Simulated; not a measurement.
# CH2N (doublet): trial inputs and their diagnosis at distance N1–C2 = 4.247 Å

3 inputs are run for CH2N (doublet) as typed; the log has to tell whether the result can be used and what must change.

The runs use an electronic-structure code, Gaussian basis; the settings change from run to run.

22 further runs of the same task are left out: 4 for a known fault of the program, 15 that didn't finish, 3 set aside as unsound or not needed.

### Step 1. The system

The geometry derives from a PBE0/def2-TZVP stationary point (not a proven minimum). One bond is set to the value named and the two fragments are kept rigid.

4 atoms, charge 0, spin multiplicity 2.

Atoms are counted from 1 here; the program's logs count them from 0.

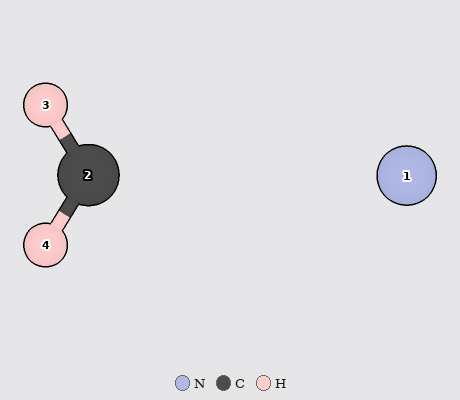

The geometry (nitrogen light blue, carbon dark grey, hydrogen pink); atoms are numbered from 1 in the order of the file.

Coordinates:

```xyz
4
CH2N
N     0.0000    0.0000    2.1662
C     0.0000    0.0000   -2.0808
H     0.0000   -0.9374   -2.6537
H     0.0000    0.9373   -2.6537
```

### Step 2. Input 1

Contents of in.yaml:

```yaml
crystal:
  periodic: [false, false, false]
  atoms:
    - {symbol: N, position_ang: [0.000000, 0.000000, 2.166205]}
    - {symbol: C, position_ang: [0.000000, 0.000000, -2.080795]}
    - {symbol: H, position_ang: [0.000000, -0.937350, -2.653724]}
    - {symbol: H, position_ang: [0.000000, 0.937349, -2.653724]}
basis:
  gaussian: {orbitals: cc-pVDZ, fitting: {mean_field: def2-universal-jkfit}, point_charges: [{charge: 1.00, position_ang: [4.372, 0.532, 0.699]}]}
magnetization: {spin_polarized: false, initial_magnetization: 1}
correlation: {method: sc_nevpt2, electrons: valence, active_space: {window: {electrons: 3, orbitals: 3}, states: [{multiplicity: 2, weights: [1, 1]}], root: 5}}
accuracy: high
```

The run is started by

```bash
dft run in.yaml --threads 1 --pin off --events-out ev --progress --plain --max-ram 2393MiB
```

Output:

```text
Error: the active space averages no state 5, counted from zero
```

It took 0.03 s on 1 thread of Intel Xeon 6975P-C, shared host.

What is wrong: The run was refused. The root asked for lies beyond the states averaged. Fix: average more states or name a lower root.

### Step 3. Input 2

Contents of in.yaml:

```yaml
crystal:
  periodic: [false, false, false]
  atoms:
    - {symbol: N, position_ang: [0.000000, 0.000000, 2.166205]}
    - {symbol: C, position_ang: [0.000000, 0.000000, -2.080795]}
    - {symbol: H, position_ang: [0.000000, -0.937350, -2.653724]}
    - {symbol: H, position_ang: [0.000000, 0.937349, -2.653724]}
basis:
  gaussian: {orbitals: cc-pVDZ}
magnetization: {spin_polarized: true, initial_magnetization: 2}
correlation: {method: bccd_t, electrons: outside_noble_gas}
accuracy: high
output: {forces: true}
```

Launched as before.

Output:

```text
Error: a molecule whose nuclei and cores have a total charge of 15 cannot have a net charge of 0 together with 2 unpaired electrons
```

Run time: 0.03 s. Hardware: 1 thread of Intel Xeon 6975P-C, shared host.

**Diagnosis.** The run was refused. The number of unpaired electrons doesn't fit the electron count. Fix: make charge and initial_magnetization agree.

### Step 4. Input 3

Contents of in.yaml:

```yaml
crystal:
  periodic: [false, false, false]
  atoms:
    - {symbol: N, position_ang: [0.000000, 0.000000, 2.166205]}
    - {symbol: C, position_ang: [0.000000, 0.000000, -2.080795]}
    - {symbol: H, position_ang: [0.000000, -0.937350, -2.653724]}
    - {symbol: H, position_ang: [0.000000, 0.937349, -2.653724]}
basis:
  gaussian: {orbitals: 6-31G}
magnetization: {spin_polarized: false, initial_magnetization: 2}
hamiltonian: {pseudopotentials: {relativity: scalar}}
correlation: {active_space: {window: {electrons: 7, orbitals: 5}, states: [{multiplicity: 2, weights: [0.5, 1]}]}}
scf: {lower_state_search: off}
```

Same command.

Output:

```text
Error: a molecule whose nuclei and cores have a total charge of 15 cannot have a net charge of 0 together with 2 unpaired electrons
```

Run time: 0.03 s. Hardware: 1 thread of Intel Xeon 6975P-C, shared host.

**Diagnosis.** The run was refused. The number of unpaired electrons doesn't fit the electron count. Cure: make charge and initial_magnetization agree.

### Step 5. Summary

| input | level | ended | cause | time |
| --- | --- | --- | --- | --- |
| 1 | NEVPT2(3,3)/cc-pVDZ | refused | the root asked for lies beyond the states averaged | 0.03 s |
| 2 | BCCD(T) on UHF/cc-pVDZ | refused | the number of unpaired electrons doesn't fit the electron count | 0.03 s |
| 3 | CASSCF(7,5)/6-31G | refused | the number of unpaired electrons doesn't fit the electron count | 0.03 s |

3 refused.
